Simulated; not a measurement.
## Single-point calculation of Zn3O2

System: Zn3O2 (Pn-3m, 10 atoms in the cell).
Method: DFT PBE, scalar-relativistic, plane waves, PAW, no spin polarisation.

The structure was made by swapping elements on the sites of another compound; it need not be a known phase. It belongs to a series of runs on one base structure; here: Mg3P2 type (Pn-3m, No. 224). Figures and captions count atoms from 1; the log counts them from 0 in places.

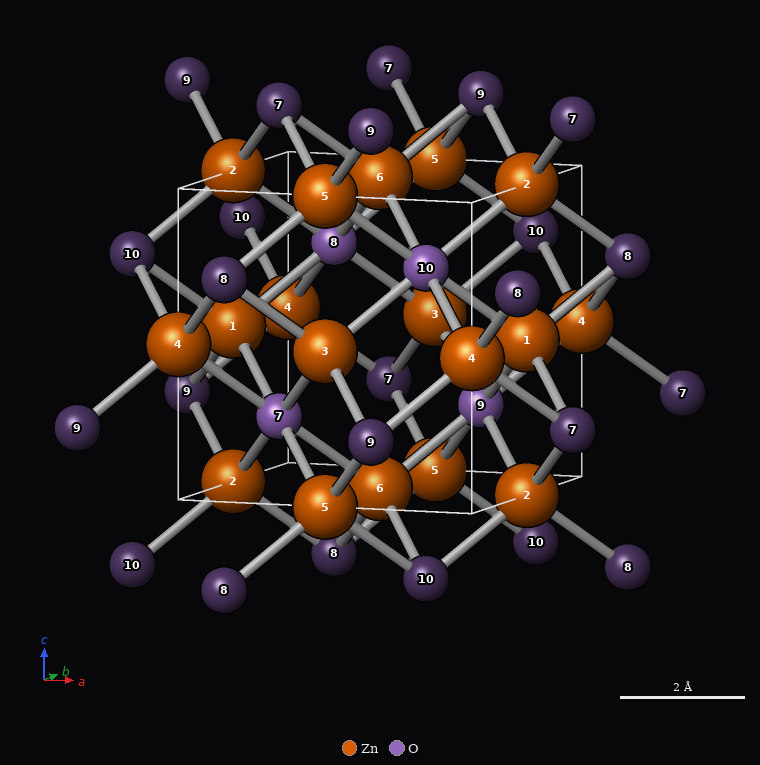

**Figure 1.** The input geometry (ball-and-stick view of the cell of the calculation, seen slightly off an axis; neighbours outside the cell are drawn fainter; atoms are numbered from 1 in the order of the input). Near neighbours in the crystal (not all of them lie inside the picture): Zn has 4 O at 2.20 Å; O has 6 Zn at 2.20 Å.

The input
```yaml
crystal:
  lattice:
    - [5.0853268816, 0.0, 0.0]
    - [0.0, 5.0853268816, 0.0]
    - [0.0, 0.0, 5.0853268816]
  atoms:
    - { symbol: Zn, position: [0.0, 0.5, 0.5] }
    - { symbol: Zn, position: [0.0, 0.5, 0.0] }
    - { symbol: Zn, position: [0.5, 0.0, 0.5] }
    - { symbol: Zn, position: [0.0, 0.0, 0.5] }
    - { symbol: Zn, position: [0.5, 0.0, 0.0] }
    - { symbol: Zn, position: [0.5, 0.5, 0.0] }
    - { symbol: O, position: [0.25, 0.25, 0.25] }
    - { symbol: O, position: [0.25, 0.75, 0.75] }
    - { symbol: O, position: [0.75, 0.75, 0.25] }
    - { symbol: O, position: [0.75, 0.25, 0.75] }
basis:
  ecutwfc: 420
kpoints:
  mp_grid: { grid: [4, 4, 4] }
hamiltonian:
  xc: pbe
scf:
  occupations: { method: gaussian, width: 0.1 }
  lower_state_search: "off"
output:
  forces: true
  stress: true
  eigenvalues: true
```

Run on 1 thread of Intel Xeon (Granite Rapids), 192 GiB of memory available, shared host.

Launch command:
```bash
dft run input.yaml --threads 1 --pin off --max-ram 2560MiB --backend cpu --events-out ev --progress --plain --runs-dir out
```

The program's output
```
Engine: dft, x86_64-unknown-linux-gnu
Pseudopotentials: kind: paw
Pseudopotential: Zn, paw, valence charge 12, recommended cutoff 420 eV (normal), Zn.paw
Pseudopotential: O, paw, valence charge 6, recommended cutoff 420 eV (normal), O.paw
Functional definition: PBE
  parameter kappa = 0.804
  parameter beta = 0.06672455060314922
  exchange = pbe_x(kappa = kappa, mu = beta*pi^2/3)
  correlation = pbe_c(beta = beta)
Crystal: 10 atoms, lattice volume = 131.509 Å³
Basis set: ecut = 420 eV, 2553 PW (Γ), exchange–correlation on 72×72×72 points (8 copies of the dense FFT grid, shifted against one another)
Bands: 58, of which v1, the nominal top of the filled ones, is band 48 counted from 1 (47 counted from 0)
Symmetry: 48 space group operations
Space group: Pn-3m (ITA 224), of the structure as read, at distance tolerance 5.1e-5 Å
k-points: 10 of 64
Non-local potential: Zn, projectors of the file, l = 0: 2, l = 1: 2, l = 2: 3, l = 3: 1
Non-local potential: O, projectors of the file, l = 0: 2, l = 1: 2, l = 2: 1
PAW form: soft (Blöchl's): semilocal exchange-correlation on the pseudo side does not see the compensation charge
PAW one-centre angular grid: Zn, 590 points (default); XC on 64 Gauss nodes
PAW one-centre angular grid: O, 110 points (default); XC on 64 Gauss nodes
Initial density: superposition of atomic densities (neutral atoms: chi_scale 0, normalization atom), corrected by the library's trained network
Initial wavefunctions: pseudopotential atomic-orbital guess
Functional: x = pbe(κ = 0.804, μ = 0.2195149727645171), c = pbe(β = 0.06672455060314922)
SCF iter   1: F=—  HF=-22179.101600 eV  |F-HF|=—  |Δ(HF+E_count)|=         —  Δρ=1.85e-3  dr2=5.75e-3  ethr=1.77e-3  ⟨swp⟩=6.8  Hψ=2416  notcnv=0  defer=3
preconditioner: auto → LDOS  [insulator: Δε(μ)=0.411 eV  Ē_g=11.288 eV  σ=0.100 eV  W_gap=0.56  n_scr=32 (ndim 8)  ℏωp=31.7 eV  f_vac=0.053  D(μ)=6.20/eV (n_scr^D=56)  ε∞_Penn≈8.9  β→1.0]
SCF iter   2: F=—  HF=-22179.106203 eV  |F-HF|=—  |Δ(HF+E_count)|=   4.60e-3  Δρ=1.17e-3  dr2=1.13e-3  ethr=5.98e-6  ⟨swp⟩=2.0  Hψ=1174  notcnv=0  defer=14
SCF iter   3: F=—  HF=-22179.107217 eV  |F-HF|=—  |Δ(HF+E_count)|=   1.01e-3  Δρ=1.49e-3  dr2=1.59e-3  ethr=1.17e-6  ⟨swp⟩=2.1  Hψ=999  notcnv=0  defer=8
automatic band count: iteration 3 solves 57 bands in place of 58: the levels show a gap, and the empty bands left out lie too high to hold charge; the band table lists the bands solved (type scf.n_extra_bands for more)
SCF iter   4: F=—  HF=-22179.106290 eV  |F-HF|=—  |Δ(HF+E_count)|=   9.27e-4  Δρ=1.83e-4  dr2=3.48e-5  ethr=1.17e-6  ⟨swp⟩=2.0  Hψ=996  notcnv=0  defer=8
SCF iter   5: F=—  HF=-22179.106111 eV  |F-HF|=—  |Δ(HF+E_count)|=   1.79e-4  Δρ=2.20e-5  dr2=5.13e-7  ethr=3.63e-8  ⟨swp⟩=2.0  Hψ=1008  notcnv=0  defer=8
SCF iter   6: F=-22179.106112 eV  HF=-22179.106112 eV  |F-HF|=1.78e-8  |Δ(HF+E_count)|=   1.15e-6  Δρ=3.56e-6  dr2=1.01e-8  ethr=1.04e-10  ⟨swp⟩=9.2  Hψ=2761  notcnv=0
SCF 1 converged in 6 iterations: F = -22179.106112 eV  dr2 = 1.01e-8
  greatest PAW one-centre occupation: 0.986 electrons in one spin orbital (limit 2), on the Zn atom at site 2 (counted from 0), in its partial waves of l = 2
SCF converged after 6 iterations
Free energy (F): -22179.106112 eV
Harris-Foulkes:  -22179.106112 eV  (|F-HF|=1.78e-8)
Internal energy: -22179.074887 eV  (E = F + TS)
E sigma→0 (E₀):  -22179.090499 eV
Entropy (-TS):   -0.031225 eV (-3.123 meV/atom)
Fermi energy:    9.562217 eV
--- Per-component energies (eV) ---
  E_band       = 151.735015
  E_kinetic    = 1481.381274
  E_local      = -11600.203879  (includes V_loc(G=0)·N_el)
  E_nonlocal   = 3883.439681
  E_hartree    = 4801.304585
  E_xc         = -1116.174302
  E_vxc        = -685.612090  (∫ρ·V_xc dr)
  E_paw        = -11601.566180  (= ΣΔE_a)
  E_vpaw       = -2529.887940  (= ΣTr[D̂ρ^β])
  E_aug_tail   = 0.007255  (compensation charges beyond the density's cutoff)
  E_ewald      = -8027.263321
  E_smearing   = -0.031225  (= −TS)
  E_closure    = -0.000000  (closes the sum)
  Σ components = -22179.106112   (vs F -22179.106112, Δ=0.00e0)
--- Forces (eV/Å), atoms counted from 1 ---
  atom   1  Zn    -0.00000000     0.00000000    -0.00000000
  atom   2  Zn     0.00000000    -0.00000000     0.00000000
  atom   3  Zn     0.00000000    -0.00000000    -0.00000000
  atom   4  Zn     0.00000000    -0.00000000     0.00000000
  atom   5  Zn     0.00000000     0.00000000     0.00000000
  atom   6  Zn     0.00000000    -0.00000000     0.00000000
  atom   7  O      0.00000000    -0.00000000     0.00000000
  atom   8  O      0.00000000    -0.00000000    -0.00000000
  atom   9  O      0.00000000    -0.00000000    -0.00000000
  atom  10  O      0.00000000    -0.00000000     0.00000000
  max |Σ_I F_I| component: 2.31e-18 eV/Å
--- Stress (GPa, compression-positive) ---
        5.770114      -0.000000      -0.000000
       -0.000000       5.770114       0.000000
       -0.000000       0.000000       5.770114
  P = ⅓ Tr σ = 5.7701 GPa (57.701 kbar)
--- Band table (eV; the first three rows and the last of 10) ---
  k-point 0: bands = ["-10.3701", "-9.8369", "-9.8369", "-9.8369", "-0.0285", "-0.0285", "0.6779", "0.6779", "0.6779", "0.9338", "0.9338", "0.9582", "1.3130", "1.4028", "1.4712", "1.4712", "1.4712", "1.4857", "1.4857", "1.4857", "1.9520", "1.9520", "1.9520", "2.0695", "2.0695", "2.0695", "2.1029", "2.1029", "2.1600", "2.1600", "2.1600", "2.1609", "2.1609", "2.5707", "3.2210", "3.2210", "3.9151", "3.9151", "3.9151", "4.6630", "4.7983", "4.8244", "4.8244", "4.8244", "6.2261", "6.2261", "6.2261", "9.5865", "9.5865", "9.5865", "11.7792", "11.7792", "12.3896", "12.3896", "14.9581", "15.3577", "15.3578"]
  k-point 1: bands = ["-10.2931", "-9.9160", "-9.8359", "-9.8359", "0.0267", "0.2130", "0.5083", "0.7724", "0.7724", "0.8879", "1.0148", "1.0696", "1.2567", "1.2567", "1.3197", "1.4685", "1.4735", "1.5047", "1.7411", "1.7411", "1.8509", "1.8509", "1.8963", "2.0042", "2.0701", "2.0701", "2.0827", "2.0957", "2.1047", "2.1047", "2.1402", "2.1469", "2.1534", "2.3650", "3.2529", "3.2713", "3.7023", "3.8344", "3.8344", "4.1094", "4.7908", "4.9042", "4.9042", "4.9521", "6.0188", "6.0188", "6.8573", "9.1670", "10.3942", "10.3942", "11.9083", "12.0824", "12.3193", "12.8228", "14.4771", "14.4771", "14.6976"]
  k-point 2: bands = ["-10.1057", "-10.1057", "-9.8350", "-9.8350", "0.2172", "0.2172", "0.6842", "0.6842", "0.9854", "0.9854", "1.0363", "1.0363", "1.2607", "1.2607", "1.2693", "1.2693", "1.5747", "1.5747", "1.7125", "1.7125", "1.8507", "1.8507", "1.9347", "1.9347", "1.9830", "1.9830", "2.0224", "2.0224", "2.0693", "2.0693", "2.1453", "2.1453", "2.2045", "2.2045", "3.4260", "3.4260", "3.5539", "3.5539", "3.6453", "3.6453", "4.8440", "4.8440", "5.2450", "5.2450", "5.6565", "5.6565", "8.0880", "8.0880", "11.7943", "11.7943", "12.1355", "12.1355", "12.7751", "12.7751", "12.9542", "12.9542", "15.2021"]
  k-point 9: bands = ["-9.9814", "-9.9814", "-9.9814", "-9.8923", "0.8367", "0.8367", "0.8367", "0.8982", "0.8982", "0.8982", "1.0796", "1.0796", "1.4869", "1.4869", "1.4869", "1.5103", "1.5305", "1.5305", "1.5305", "1.7355", "1.7355", "1.7431", "1.7431", "1.7431", "1.7847", "1.7847", "1.7847", "1.8609", "1.8609", "1.8609", "2.0226", "2.0226", "2.0226", "2.0591", "2.0591", "2.0591", "2.0935", "3.5048", "5.4352", "5.4352", "5.5807", "5.5807", "5.5807", "5.9991", "5.9991", "5.9991", "7.6856", "7.6856", "7.6856", "11.5869", "11.5869", "11.5869", "12.5240", "12.9381", "15.2389", "15.2389", "15.2389"]
```

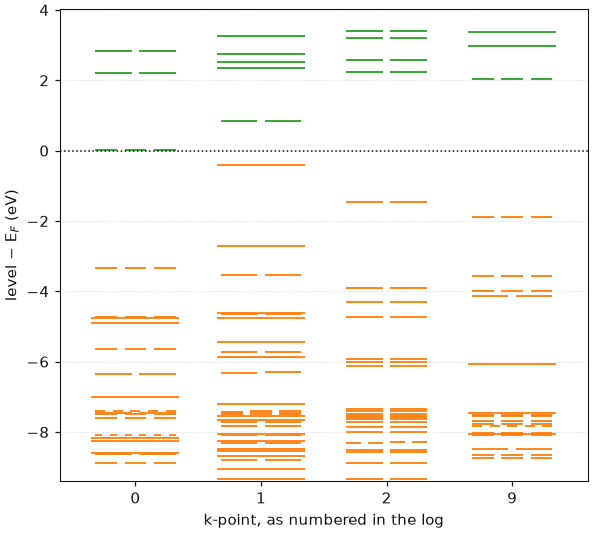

**Figure 2.** Kohn–Sham levels near the Fermi level (dotted) at the few k-points that the log prints; levels within 0.02 eV of each other stand side by side. The system is metallic on the full mesh.

Results in brief

| quantity | value |
| --- | --- |
| outcome | converged |
| space group (tolerance 0.01 Å) | Pn-3m (224) |
| electrons treated | 96 |
| free energy | −22179.1061 eV |
| Fermi energy | 9.562 eV |
| gap on the k-point mesh | none (metallic) |
| pressure | 5.77 GPa |
| largest force (length of the vector) | under 0.001 eV/Å |
| wall time | 3.7 s |
| peak memory | 0.44 GiB |

Remarks

The cell is under a pressure of 5.8 GPa at this level, so it is not at its equilibrium volume.
